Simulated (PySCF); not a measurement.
**C4H8AlBrO: density, localisation and related maps**

```yaml
atoms:
  - { symbol: C, position_ang: [2.4345, 0.4080, 0.4128] }
  - { symbol: O, position_ang: [1.0423, 0.5057, 0.2135] }
  - { symbol: C, position_ang: [0.1973, -0.5758, 0.4001] }
  - { symbol: Br, position_ang: [0.9903, -2.2496, 0.9333] }
  - { symbol: C, position_ang: [-1.0711, -0.2811, 0.1739] }
  - { symbol: C, position_ang: [-2.2052, -1.2495, 0.2937] }
  - { symbol: Al, position_ang: [-0.7012, 1.6838, -0.2938] }
  - { symbol: H, position_ang: [2.8337, 1.3989, 0.2014] }
  - { symbol: H, position_ang: [2.6657, 0.1315, 1.4459] }
  - { symbol: H, position_ang: [2.8794, -0.3215, -0.2708] }
  - { symbol: H, position_ang: [-2.0670, -2.0901, -0.3877] }
  - { symbol: H, position_ang: [-3.1420, -0.7528, 0.0522] }
  - { symbol: H, position_ang: [-2.2678, -1.6449, 1.3085] }
  - { symbol: H, position_ang: [-2.0484, 2.3317, -0.6291] }
  - { symbol: H, position_ang: [0.4551, 2.7136, -0.4154] }
```

Geometry: GFN2-xTB.

All numbers below come from PBE0/def2-SVPD, SCF density, gas phase (PySCF 2.14.0).

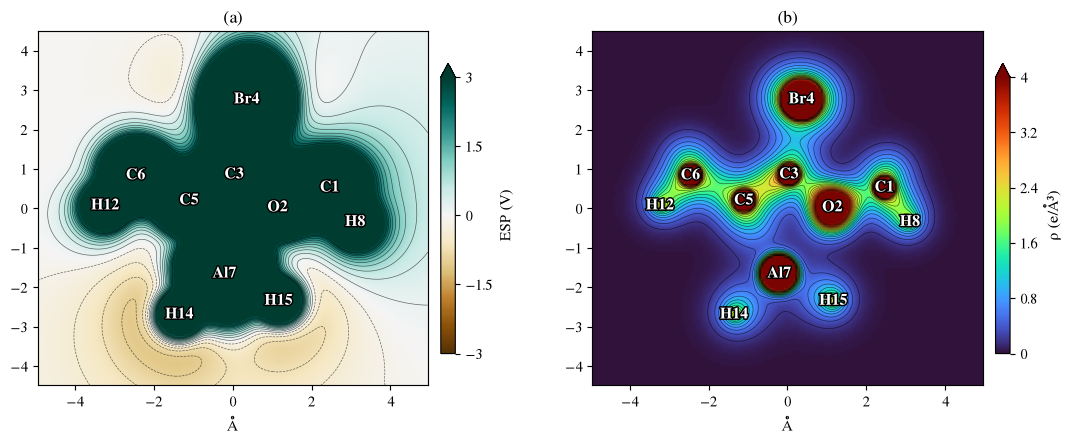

Figure 1. (a) electrostatic potential; (b) total electron density on the plane of atoms H14, Al7 and H15.

Question: What do the fields say about this system?

Answer: The section cuts through C, O, Br, Al and H sites.
C–C (1.32 Å): ρ is about 2.3 e/Å³ halfway.
C–O (1.39 Å): the density is about 2.2 e/Å³ at the midpoint, with its minimum of 1.8 e/Å³ about 0.5 Å from C.
C–Br (1.93 Å): the density is about 1.1 e/Å³ at the midpoint.
C–Al (2.05 Å): the density is about 0.61 e/Å³ at the midpoint.
Al–O (2.16 Å): ρ is about 0.28 e/Å³ halfway, with its minimum of 0.22 e/Å³ about 0.9 Å from Al.
In this plane, outside the dense part of the molecule, the potential is most negative (−1.1 V) near H14.

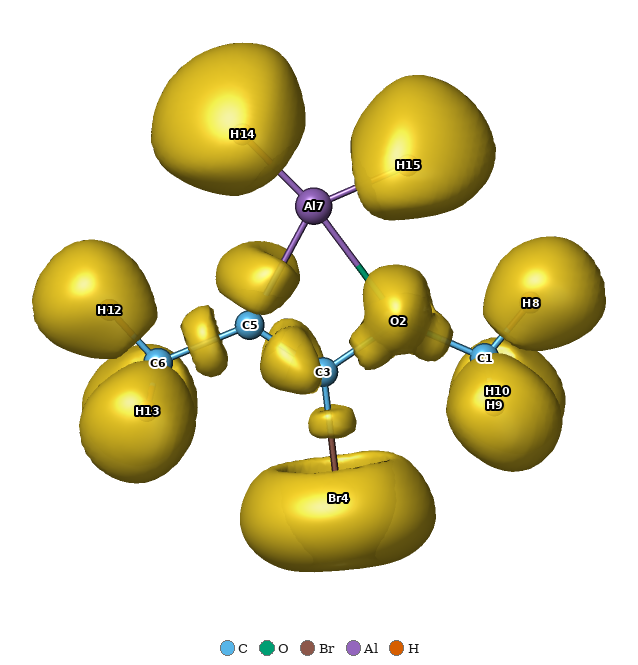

Figure 2. Isosurface of the electron localisation function at 0.75 (yellow), seen across its widest extent. Core shells and regions of very low density are left out.

Question: Identify the bonds, lone pairs and shells in this picture.

Answer: At this value the surface marks out one region between bonded Br–C atoms (shared pairs), two regions between bonded C–C atoms (shared pairs), eight regions around hydrogen nuclei, one lobe of the valence shell of C pointing towards Al (polar bonds), one region on O in which the atom's valence shell and bonds are merged and one ring or bowl of non-bonding electrons around Br. Profiles from the grid: C–C (1.32 Å): the ELF peaks at about 0.90 between the atoms: a short, multiple covalent bond. C–O (1.39 Å): the ELF peaks at about 0.90 between the atoms (a polar covalent bond).

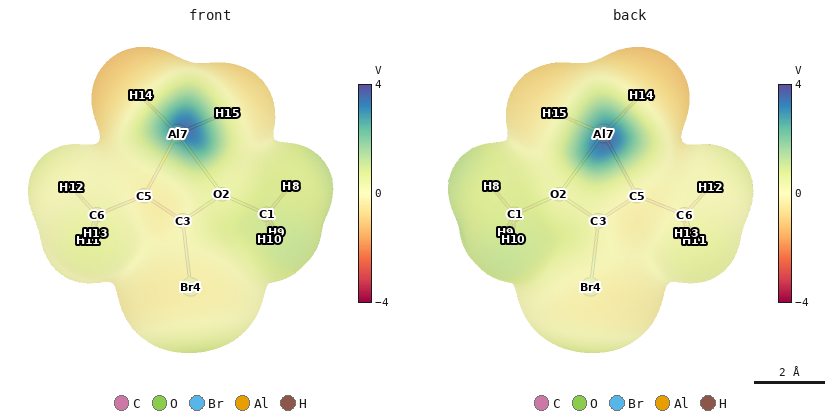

Figure 3. The electrostatic potential painted on the density surface at 0.002 e/bohr³, seen from the front and from behind; red is negative and blue positive.

Question: Which sites attract a positive test charge, and which a negative one?

Answer: A positive charge is drawn to the negative regions and a negative charge to the positive ones. The most negative region (about −1.1 V) lies over H14, the most positive (about +3.4 V) over Al7. Br4 shows a σ-hole: about +0.9 V at the tip opposite its bond, against about −0.1 V on its flanks.

Question: What dipole moment does the calculation give?

Answer: Its dipole moment is 2.43 D.

The TDDFT PBE0/def2-SVPD run behind this (15 atoms in its input) took 60 s of wall time on one thread of Arm Neoverse V1, with a peak memory of 0.94 GiB. The host was shared with other jobs.
